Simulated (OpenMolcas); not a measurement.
# A workflow on NOF (nitrosyl fluoride)

Wanted: the energy (UHF/STO-3G), then the energy (CASSCF(4,4)/STO-3G), then a single-point energy (CASPT2(4,4)/STO-3G), then the energy (SC-NEVPT2(4,4)/STO-3G), then the energy (MRCI(4,4)/STO-3G) of NOF (nitrosyl fluoride). 

The calculation is run with OpenMolcas 26.06.

3 further runs of the same task are left out: 3 that didn't finish.

### 1 The system as given

NOF has 3 atoms, charge 0, and is taken as a singlet. SMILES: `O=NF`. The N2–F3 distance was set to 2.967 Å, away from the relaxed value. At this shape a bond of the SMILES string is far longer than usual.

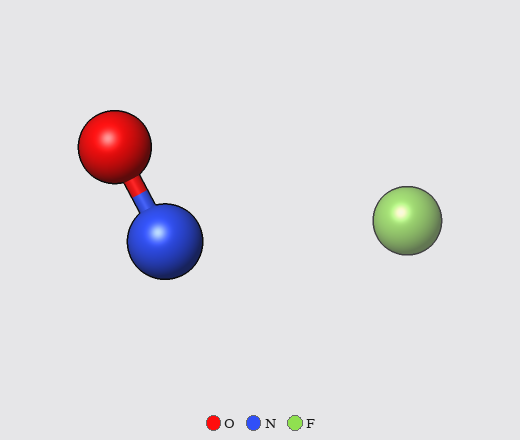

Viewed from a chosen angle; oxygen red, nitrogen blue, fluorine green.

### 2 The energy at UHF/STO-3G (run 1)

Input file step1.input:

```
&GATEWAY
  BASLIB=$CurrDir
  COORD
  3
  angstrom
  O        2.034609      -0.479174       1.069319
  N        1.315189      -1.204684       0.594489
  F       -1.017290       0.239580      -0.534650
  BASIS=STO-3G
  GROUP=NoSym

&SEWARD

&SCF
  UHF
  SCRAMBLE=0.25
  PRORBITALS=1 1
```

The basis set STO-3G is read from a file made from the Basis Set Exchange's data (not shown).

Run with:

```console
$ export MOLCAS_MEM=1860
$ pymolcas step1.input > step1.log
```

What it wrote:

```text
--- Start Module: gateway ---
[...]
--- Stop Module: gateway /rc=_RC_ALL_IS_WELL_ ---
--- Start Module: seward ---
[...]
      Basis functions           15
--- Stop Module: seward /rc=_RC_ALL_IS_WELL_ ---
--- Start Module: scf ---
[...]
       Convergence after  74 Iterations
[...]
::    Total SCF energy                               -225.5082441051
[...]
      Total spin, S                                     0.6608920609
[...]
      Total electronic charge=   24.000000
      Total            charge=   -0.000000
[...]
      Dipole Moment (debye):
      Origin of the operator (angstrom)=    0.6456   -0.4078    0.3117
                   X=  1.4907E-01               Y=  1.5419E-01               Z=  9.9011E-02           Total=  2.3622E-01
      Quadrupole Moment (debye*angstrom):
[...]
--- Stop Module: scf /rc=_RC_ALL_IS_WELL_ ---
[...]
```

It took 3.3 s on 1 thread of Arm Neoverse V1, shared host; peak memory 0.37 GiB.

### 3 A single-point energy at CASSCF(4,4)/STO-3G (run 2)

Input file step2.input:

```
* FNO CASSCF

&gateway
  baslib=$CurrDir
  coord
  3
  angstrom
  O        2.034609      -0.479174       1.069319
  N        1.315189      -1.204684       0.594489
  F       -1.017290       0.239580      -0.534650
  basis=STO-3G
  group=NoSym

&seward

&rasscf
  fileorb=$CurrDir/step1.UnaOrb
  spin=1
  nactel=4 0 0
  inactive=10
  ras2=4
  orblisting=Nothing
  orbappear=Compact
```

The basis set STO-3G is read from a file made from the Basis Set Exchange's data (not shown).

Run with:

```console
$ export MOLCAS_MEM=1860
$ pymolcas step2.input > step2.log
```

What it wrote:

```text
--- Start Module: gateway ---
[...]
--- Stop Module: gateway /rc=_RC_ALL_IS_WELL_ ---
--- Start Module: seward ---
[...]
      Basis functions           15
--- Stop Module: seward /rc=_RC_ALL_IS_WELL_ ---
--- Start Module: rasscf ---
[...]
      Number of active orbitals                  4
[...]
      Spin quantum number                      0.0
[...]
      Active orbitals                            4
[...]
      Number of CSFs                            20
[...]
      Number of root(s) required                 1
[...]
      Convergence after 22 iterations
[...]
      printout of CI-coefficients larger than  0.05 for root  1
      energy=    -225.552461
      conf/sym  1111     Coeff  Weight
             1  2200  -0.68949 0.47540
             6  2020   0.68803 0.47338
            14  0202   0.15761 0.02484
            20  0022  -0.15727 0.02473
      Natural orbitals and occupation numbers for root  1
      sym 1:   1.899204   1.002124   0.997879   0.100793
      ************************************************************************************************************************
      *                                                    Final results                                                     *
[...]
::    RASSCF root number  1 Total energy:   -225.55246096
[...]
      Total electronic charge=   24.000000
      Total            charge=   -0.000000
[...]
      Dipole Moment (debye):
      Origin of the operator (angstrom)=    0.6456   -0.4078    0.3117
                   X=  2.6461E-01               Y=  2.6748E-01               Z=  1.7474E-01           Total=  4.1485E-01
      Quadrupole Moment (debye*angstrom):
[...]
--- Stop Module: rasscf /rc=_RC_ALL_IS_WELL_ ---
[...]
```

Run time: 1.9 s. Hardware: 1 thread of Arm Neoverse V1, shared host; peak memory 0.37 GiB.

### 4 A single-point energy at CASPT2(4,4)/STO-3G (run 3)

Input file step3.inp:

```
* FNO CASPT2

&gateway
 baslib
 $CurrDir
 coord
 3
 angstrom
 O        2.034609      -0.479174       1.069319
 N        1.315189      -1.204684       0.594489
 F       -1.017290       0.239580      -0.534650
 basis
 STO-3G
 group
 NoSym

&seward

&rasscf
 fileorb
 $CurrDir/step2.RasOrb
 spin
 1
 nactel
 4 0 0
 inactive
 10
 ras2
 4
 orblisting
 Nothing
 orbappear
 Compact

&caspt2
 imaginary
 0.1
 frozen
 3
```

The basis set STO-3G is read from a file made from the Basis Set Exchange's data (not shown).

Run with:

```console
$ export MOLCAS_MEM=1860
$ pymolcas step3.inp > step3.log
```

What it wrote:

```text
--- Start Module: gateway ---

                                              &GATEWAY

                       available to each process: 1.9 GB of memory, 1 thread

 Basis Set     1 Label: O.STO-3G
 Basis set is read from library:.
 basistype.tbl is not found

 Basis Set     2 Label: N.STO-3G
 Basis set is read from library:.
 basistype.tbl is not found

 Basis Set     3 Label: F.STO-3G
 Basis set is read from library:.
 basistype.tbl is not found

++    Symmetry information:
      ---------------------

[... 213 lines left out ...]
      Note: transformation to natural orbitals
[... 10 lines left out ...]
      Natural orbitals and occupation numbers for root  1
[... 20 lines left out ...]
      Final state energy(ies):
[... 45 lines left out ...]
      Natural orbitals for root   1 are written to the RASORB.1 file
[... 71 lines left out ...]
 Compute H0 matrices for state    1
[... 4 lines left out ...]
********************************************************************************
  CASPT2 EQUATION SOLUTION
--------------------------------------------------------------------------------
 Invalid disk address                    -8
 I/O error in DaFile_checkarg
 Unit =                    45

--- Stop Module: caspt2 /rc=-6 ---

.########################.
.# Non-zero return code #.
.########################.

    Timing: Wall=1.39 User=1.06 System=0.32
```

It took 1.6 s on 1 thread of Arm Neoverse V1, shared host; peak memory 0.37 GiB.

The program stopped with an error.

### 5 The energy at SC-NEVPT2(4,4)/STO-3G (run 4)

Input file step4.inp:

```
&GATEWAY
  BasLib
  $CurrDir
  Coord
  3
  angstrom
  O        2.034609      -0.479174       1.069319
  N        1.315189      -1.204684       0.594489
  F       -1.017290       0.239580      -0.534650
  Basis
  STO-3G
  Group
  NoSym

&SEWARD

&RASSCF
  FileOrb
  $CurrDir/step2.RasOrb
  Spin
  1
  Nactel
  4 0 0
  Inactive
  10
  Ras2
  4
  OrbListing
  Nothing
  OrbAppear
  Compact

&CASPT2
  SC-NEVPT2
  Frozen
  3
```

The basis set STO-3G is read from a file made from the Basis Set Exchange's data (not shown).

Run with:

```console
$ export MOLCAS_MEM=1860
$ pymolcas step4.inp > step4.log
```

What it wrote:

```text
--- Start Module: gateway ---
[...]
--- Stop Module: gateway /rc=_RC_ALL_IS_WELL_ ---
[...]
      Basis functions           15
[...]
--- Start Module: rasscf ---
[...]
      Number of active orbitals                  4
[...]
      Spin quantum number                      0.0
[...]
      Active orbitals                            4
[...]
      Number of CSFs                            20
[...]
      Number of root(s) required                 1
[...]
      Convergence after  4 iterations
[...]
      printout of CI-coefficients larger than  0.05 for root  1
      energy=    -225.552461
      conf/sym  1111     Coeff  Weight
             1  2200  -0.68949 0.47540
             6  2020   0.68803 0.47338
            14  0202   0.15761 0.02484
            20  0022  -0.15727 0.02473
      Natural orbitals and occupation numbers for root  1
      sym 1:   1.899204   1.002127   0.997876   0.100793
      ************************************************************************************************************************
      *                                                    Final results                                                     *
[...]
::    RASSCF root number  1 Total energy:   -225.55246096
[...]
      Total electronic charge=   24.000000
      Total            charge=   -0.000000
[...]
      Dipole Moment (debye):
      Origin of the operator (angstrom)=    0.6456   -0.4078    0.3117
                   X=  2.6461E-01               Y=  2.6749E-01               Z=  1.7474E-01           Total=  4.1486E-01
      Quadrupole Moment (debye*angstrom):
[...]
--- Stop Module: rasscf /rc=_RC_ALL_IS_WELL_ ---
[...]
      E2 (Variational):          -0.0645156230
[...]
      E2 (Variational):          -0.0642310163
      Total energy:            -225.6166919763
[...]
      Reference weight:           0.97317
[...]
::    SC-NEVPT2 Root  1     Total energy:   -225.61669198
[...]
```

It took 1.6 s on 1 thread of Arm Neoverse V1, shared host; peak memory 0.37 GiB.

### 6 The energy at MRCI(4,4)/STO-3G (run 5)

Input file step5.input:

```
* FNO MRCI
>>> EXPORT MOLCAS_PRINT=2

&GATEWAY
 BASLIB=$CurrDir
 COORD
 3
 angstrom
 O        2.034609      -0.479174       1.069319
 N        1.315189      -1.204684       0.594489
 F       -1.017290       0.239580      -0.534650
 BASIS=STO-3G
 GROUP=NoSym

&SEWARD

&RASSCF
 FILEORB=$CurrDir/step2.RasOrb
 SPIN=1
 NACTEL=4 0 0
 INACTIVE=10
 RAS2=4
 ORBLISTING=Nothing
 ORBAPPEAR=Compact

&MOTRA
 LUMORB
 FROZEN=3

&GUGA
 ELECTRONS=18
 SPIN=1
 INACTIVE=7
 ACTIVE=4
 CIALL=1

&MRCI
 SDCI
```

The basis set STO-3G is read from a file made from the Basis Set Exchange's data (not shown).

Run with:

```console
$ export MOLCAS_MEM=1860
$ pymolcas step5.input > step5.log
```

What it wrote:

```text
--- Start Module: gateway ---
[...]
      Basis functions           15
[...]
      Number of active orbitals                  4
[...]
      Spin quantum number                      0.0
[...]
      Active orbitals                            4
[...]
      Number of CSFs                            20
[...]
      Number of root(s) required                 1
[...]
      Convergence after  4 iterations
[...]
      printout of CI-coefficients larger than  0.05 for root  1
      energy=    -225.552461
      conf/sym  1111     Coeff  Weight
             1  2200  -0.68949 0.47540
             6  2020   0.68803 0.47338
            14  0202   0.15761 0.02484
            20  0022  -0.15727 0.02473
      Natural orbitals and occupation numbers for root  1
      sym 1:   1.899204   1.002127   0.997876   0.100793
      ************************************************************************************************************************
      *                                                    Final results                                                     *
[...]
::    RASSCF root number  1 Total energy:   -225.55246096
[...]
      Dipole Moment (debye):
      Origin of the operator (angstrom)=    0.6456   -0.4078    0.3117
                   X=  2.6461E-01               Y=  2.6749E-01               Z=  1.7474E-01           Total=  4.1486E-01
      Quadrupole Moment (debye*angstrom):
[...]
--- Start Module: guga ---
[...]
       (But an ACPF correction will be computed)
       USE THE DEFAULT ACPF G-VALUE GFAC=  0.11111111111111110
[...]
                      CI ENERGY:  -225.63098257
[...]
                ACPF CORRECTION:    -0.00359098
[...]
      Total electronic charge=   24.000000
      Total            charge=   -0.000000
[...]
     ACPF CORRECTION:     -0.00359098
[...]
  CI State   1     Total energy:   -225.63098257     QDav:     -0.00406308     QACPF:     -0.00359098
[...]
```

It took 3 s on 1 thread of Arm Neoverse V1, shared host; peak memory 0.37 GiB.

### 7 What came out

| quantity | value |
| --- | --- |
| run 1, UHF/STO-3G: total energy | -225.50824 Eh |
| run 1, UHF/STO-3G: dipole moment | 0.24 D |
| run 1, UHF/STO-3G: HOMO energy | -8.62 eV |
| run 1, UHF/STO-3G: LUMO energy | 6.58 eV |
| run 1, UHF/STO-3G: HOMO–LUMO gap | 15.19 eV |
| run 1, UHF/STO-3G: ⟨S²⟩ | 1.098 |
| run 2, CASSCF(4,4)/STO-3G: total energy | -225.55246 Eh |
| run 2, CASSCF(4,4)/STO-3G: dipole moment (CASSCF density) | 0.41 D |
| run 4, SC-NEVPT2(4,4)/STO-3G: total energy | -225.61669 Eh |
| run 4, SC-NEVPT2(4,4)/STO-3G: dipole moment (CASSCF density) | 0.41 D |
| run 5, MRCI(4,4)/STO-3G: total energy | -225.63098 Eh |
| run 5, MRCI(4,4)/STO-3G: dipole moment (CASSCF density) | 0.41 D |
| run 3, CASPT2(4,4)/STO-3G | no result (crashed) |

In words: ⟨S²⟩ (run 1, UHF/STO-3G) is 1.10 where a pure singlet has 0.00: the reference is spin-contaminated. 1 of the 5 runs did not end normally.
